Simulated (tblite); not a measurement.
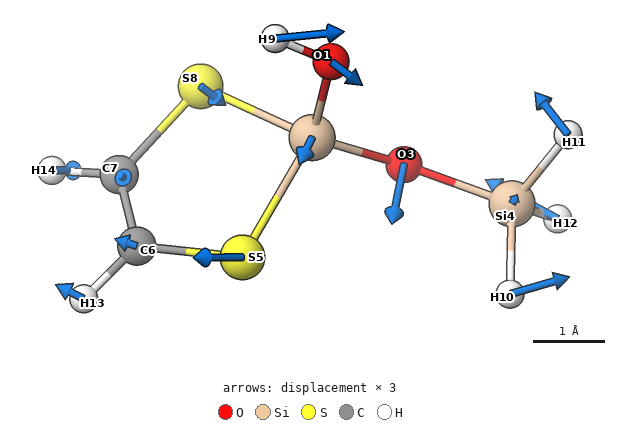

A relaxation of C2H6O2S2Si2. The starting structure is drawn; blue arrows show the displacements, 3 times their true length. The two geometries are superimposed by the best rigid fit.

Style: ball-and-stick. Shown at a tilt.

All numbers below come from GFN2-xTB geometry optimisation, gas phase (tblite). 

Describe the change and its energy.

Over 87 geometry steps the energy falls by 24.9 kJ/mol. The largest move after the best rigid fit is that of an H atom, 0.41 Å. Largest moves by element: H 0.41 Å, O 0.39 Å, S 0.31 Å, Si 0.17 Å, C 0.13 Å. Among the contacts that change: H–Si 1.498 → 1.459 Å, O–Si 1.632 → 1.595 Å, S–Si 2.116 → 2.144 Å, H–Si 1.477 → 1.458 Å. Among the angles between lasting bonds that change: Si–O–Si 138.1° → 149.9°, O–Si–O 115.1° → 106.7°, Si–O–H 114.7° → 122.1°. Among other motions, torsion angles change about O–Si by about 30°, O–Si by about 30°. Cost: 0.72 s on 1 thread of AMD EPYC 9R45 96-Core Processor (shared host).
